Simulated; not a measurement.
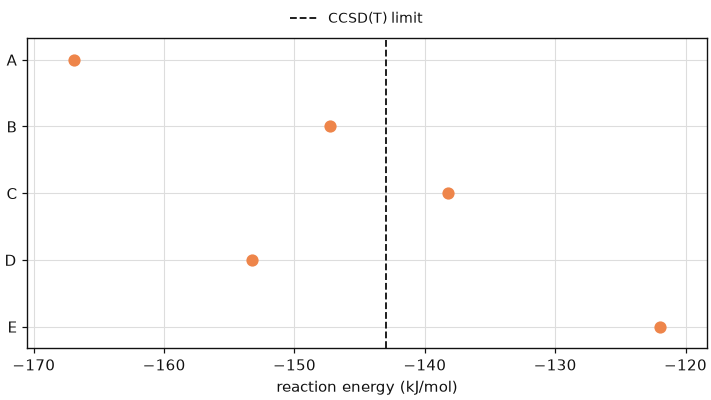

Electronic reaction energy of AlSiH₄F (F[SiH2][AlH2]) + CH₆OSi (C[SiH2]O) → CH₇FOSi₂ (C[SiH2]O[SiH2]F) + AlH₃ ([AlH3]) (SMILES in brackets) at several levels (functionals in def2-TZVPP unless a basis is named), isolated molecules at PBE0-D4 triple-zeta geometries, minima by their frequencies, no zero-point or thermal terms. The line is frozen-core CCSD(T) at the basis limit (MP2 extrapolated from triple and quadruple zeta, plus CCSD(T) less MP2 in a smaller set). No dispersion term is added to r2SCANh and PBE0. The distance of MP2/def2-QZVPP to the limit includes basis error.

The letters stand for HF/def2-QZVPP, MP2/def2-QZVPP, PBE0, r2SCANh and ωB97M-V. Which is which?

Answer. A: HF/def2-QZVPP (−166.9 kJ/mol); B: ωB97M-V (−147.3 kJ/mol); C: r2SCANh (−138.2 kJ/mol); D: MP2/def2-QZVPP (−153.3 kJ/mol); E: PBE0 (−122.0 kJ/mol).

Known limits of this run: one conformer of each flexible molecule.
